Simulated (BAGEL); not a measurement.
**PBE0/cc-pVDZ (density fitting with qzvpp-jkfit) run of GaNH3OF (SMILES [NH2][Ga]([OH])[F])**

What is the energy change on altering one bond length of GaNH3OF at PBE0/cc-pVDZ (density fitting with qzvpp-jkfit)? 

Program for the calculation: BAGEL 1.2.2.

3 further runs of the same task are left out: 1 that didn't finish, 2 set aside as unsound or not needed.

**1. Starting point**

GaNH3OF has 7 atoms, charge 0, and is taken as a singlet. SMILES: `[NH2][Ga]([OH])[F]`. Geometry: a GFN2-xTB relaxation, a rough one for these elements and not checked as a minimum. This is one conformer, not always the lowest.

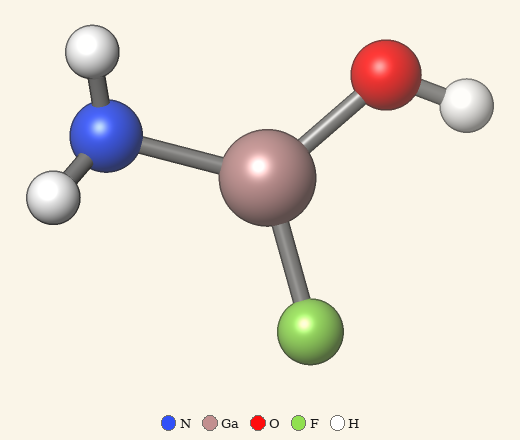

The structure, seen from a chosen angle (nitrogen blue, gallium pink, oxygen red, fluorine green, hydrogen white).

**2. A single-point energy at PBE0/cc-pVDZ (density fitting with qzvpp-jkfit)**

Input file job.json:

```json
{ "bagel": [

{
  "title": "molecule",
  "basis": "cc-pvdz.json",
  "df_basis": "qzvpp-jkfit",
  "angstrom": true,
  "geometry": [
    { "atom": "N", "xyz": [      -0.851490,       1.158230,      -0.376200 ] },
    { "atom": "Ga", "xyz": [       0.088290,      -0.390130,      -0.089880 ] },
    { "atom": "O", "xyz": [       1.675530,      -0.467200,       0.604310 ] },
    { "atom": "F", "xyz": [      -0.564390,      -1.928440,      -0.626470 ] },
    { "atom": "H", "xyz": [      -1.859620,       1.039050,      -0.412920 ] },
    { "atom": "H", "xyz": [      -0.620660,       1.898260,       0.278580 ] },
    { "atom": "H", "xyz": [       2.132330,      -1.309770,       0.622580 ] }
  ]
},

{
  "title": "ks",
  "xc_func": "pbe0"
},

{
  "title": "print",
  "file": "orbitals.molden",
  "orbitals": true
}

]}
```

The basis set cc-pVDZ is read from a file made from the Basis Set Exchange's data (not shown).

Run with:

```bash
$ BAGEL_NUM_THREADS=1 BAGEL job.json > job.out
```

Log:

```text
* using 1 threads per process

  ===============================================================
  ===============================================================

  *** Geometry ***

  { "atom" : "N", "xyz" : [     -1.609083,      2.188737,     -0.710915 ] },
  { "atom" : "Ga", "xyz" : [      0.166844,     -0.737239,     -0.169849 ] },
  { "atom" : "O", "xyz" : [      3.166293,     -0.882880,      1.141980 ] },
  { "atom" : "F", "xyz" : [     -1.066543,     -3.644223,     -1.183857 ] },
  { "atom" : "H", "xyz" : [     -3.514172,      1.963520,     -0.780306 ] },
  { "atom" : "H", "xyz" : [     -1.172877,      3.587192,      0.526440 ] },
  { "atom" : "H", "xyz" : [      4.029520,     -2.475107,      1.176506 ] },

  Number of auxiliary basis functions:      551

  Since a DF basis is specified, we compute 2- and 3-index integrals:
    o Being stored without compression. Storage requirement is 0.031 GB

  Number of basis functions:       84
  Number of electrons      :       58

    * METHOD: MOLECULE                             0.33

  *** Kohn-Sham DFT ***

    * Removing 11789 points whose weight is below 1.00e-10
    * Grid points: 92553

  === Nuclear Repulsion ===
   295.7176864053

       - DIIS with orbital gradients will be used.

  === KS iteration (pbe0 / cc-pvdz.json) ===
      0      -2127.96206057          0.12055719           0.43
      1      -2000.05311279          0.26708969           0.40
      2      -2121.97775068          0.12032446           0.39
      3      -2112.65380548          0.19291096           0.40
      4      -2154.68479211          0.04841728           0.40
      5      -2155.54088435          0.02809904           0.41
      6      -2155.86817546          0.01647527           0.40
      7      -2155.90414892          0.01660958           0.41
      8      -2156.04830220          0.00104588           0.40
      9      -2156.04857312          0.00072525           0.39
     10      -2156.04893743          0.00016114           0.41
     11      -2156.04895273          0.00004636           0.41
     12      -2156.04895405          0.00001459           0.41
     13      -2156.04895422          0.00000297           0.41
     14      -2156.04895422          0.00000129           0.40
     15      -2156.04895422          0.00000082           0.40
     16      -2156.04895422          0.00000013           0.40
     17      -2156.04895422          0.00000008           0.40
     18      -2156.04895422          0.00000004           0.41
     19      -2156.04895422          0.00000001           0.40
     20      -2156.04895422          0.00000000           0.40
    * SCF iteration converged.

    * Permanent dipole moment:
           (    0.115667,    -0.444356,    -0.438500) a.u.

    * METHOD: KS                                   8.88

    * METHOD: PRINT                                0.01

  ===============================================================
```

It took 9.6 s on 1 thread of Arm Neoverse V2, shared host; peak memory 0.41 GiB.

**3. The distorted shape, same level**

Input file calc.json:

```json
{ "bagel" : [

{
  "title" : "molecule",
  "basis" : "cc-pvdz.json",
  "df_basis" : "qzvpp-jkfit",
  "angstrom" : true,
  "geometry" : [
    { "atom" : "N", "xyz" : [   -1.133447,    1.622776,   -0.462103 ] },
    { "atom" : "Ga", "xyz" : [    0.088290,   -0.390130,   -0.089880 ] },
    { "atom" : "O", "xyz" : [    1.675530,   -0.467200,    0.604310 ] },
    { "atom" : "F", "xyz" : [   -0.564390,   -1.928440,   -0.626470 ] },
    { "atom" : "H", "xyz" : [   -2.141577,    1.503596,   -0.498823 ] },
    { "atom" : "H", "xyz" : [   -0.902617,    2.362806,    0.192677 ] },
    { "atom" : "H", "xyz" : [    2.132330,   -1.309770,    0.622580 ] }
  ]
},
{ "title" : "ks", "xc_func" : "pbe0" },
{ "title" : "print", "file" : "orbitals.molden", "orbitals" : true }

]}
```

The basis set cc-pVDZ is read from a file made from the Basis Set Exchange's data (not shown).

Run with:

```bash
$ BAGEL_NUM_THREADS=1 BAGEL calc.json > calc.out
```

Log:

```text
* using 1 threads per process

  ===============================================================
  ===============================================================

  *** Geometry ***

  { "atom" : "N", "xyz" : [     -2.141904,      3.066602,     -0.873248 ] },
  { "atom" : "Ga", "xyz" : [      0.166844,     -0.737239,     -0.169849 ] },
  { "atom" : "O", "xyz" : [      3.166293,     -0.882880,      1.141980 ] },
  { "atom" : "F", "xyz" : [     -1.066543,     -3.644223,     -1.183857 ] },
  { "atom" : "H", "xyz" : [     -4.046994,      2.841385,     -0.942639 ] },
  { "atom" : "H", "xyz" : [     -1.705699,      4.465056,      0.364107 ] },
  { "atom" : "H", "xyz" : [      4.029520,     -2.475107,      1.176506 ] },

  Number of auxiliary basis functions:      551

  Since a DF basis is specified, we compute 2- and 3-index integrals:
    o Being stored without compression. Storage requirement is 0.031 GB

  Number of basis functions:       84
  Number of electrons      :       58

    * METHOD: MOLECULE                             0.32

  *** Kohn-Sham DFT ***

    * Removing 11061 points whose weight is below 1.00e-10
    * Grid points: 93281

  === Nuclear Repulsion ===
   275.4106780840

       - DIIS with orbital gradients will be used.

  === KS iteration (pbe0 / cc-pvdz.json) ===
      0      -2120.77886924          0.10475209           0.43
      1      -1905.00696009          0.18258746           0.41
      2      -2070.39183450          0.12401031           0.41
      3      -2143.18720265          0.09708801           0.41
      4      -2145.49172622          0.08716949           0.42
      5      -2154.70983568          0.03927410           0.41
      6      -2155.89227722          0.01056916           0.41
      7      -2155.85088874          0.01409744           0.41
      8      -2155.95810444          0.00607037           0.42
      9      -2155.98138747          0.00195018           0.41
     10      -2155.98395301          0.00069208           0.41
     11      -2155.98430978          0.00012401           0.41
     12      -2155.98431845          0.00003210           0.41
     13      -2155.98431907          0.00000895           0.42
     14      -2155.98431912          0.00000551           0.41
     15      -2155.98431912          0.00000543           0.42
     16      -2155.98431914          0.00000099           0.42
     17      -2155.98431914          0.00000044           0.42
     18      -2155.98431914          0.00000014           0.42
     19      -2155.98431914          0.00000005           0.42
     20      -2155.98431914          0.00000002           0.42
     21      -2155.98431914          0.00000001           0.42
    * SCF iteration converged.

    * Permanent dipole moment:
           (   -0.142135,    -0.079550,    -0.457069) a.u.

    * METHOD: KS                                   9.56

    * METHOD: PRINT                                0.01

  ===============================================================
```

Run time: 10 s. Hardware: 1 thread of Arm Neoverse V2, shared host; peak memory 0.41 GiB.

**4. Results**

At PBE0/cc-pVDZ (density fitting with qzvpp-jkfit):

| quantity | value |
| --- | --- |
| first shape: total energy | -2156.04895 Eh |
| first shape: dipole moment | 1.61 D |
| first shape: HOMO energy | -7.78 eV |
| first shape: LUMO energy | -0.48 eV |
| first shape: HOMO–LUMO gap | 7.30 eV |
| distorted shape: total energy | -2155.98432 Eh |
| distorted shape: dipole moment | 1.23 D |
| distorted shape: HOMO energy | -6.78 eV |
| distorted shape: LUMO energy | -2.10 eV |
| distorted shape: HOMO–LUMO gap | 4.67 eV |
| energy change with the N1–Ga2 bond stretched from 1.834 to 2.384 Å | 1.759 eV |

With the N1–Ga2 bond stretched from 1.834 to 2.384 Å the energy rises by 1.76 eV (170 kJ/mol). The first shape isn't relaxed at this level, so the change isn't measured from a minimum.
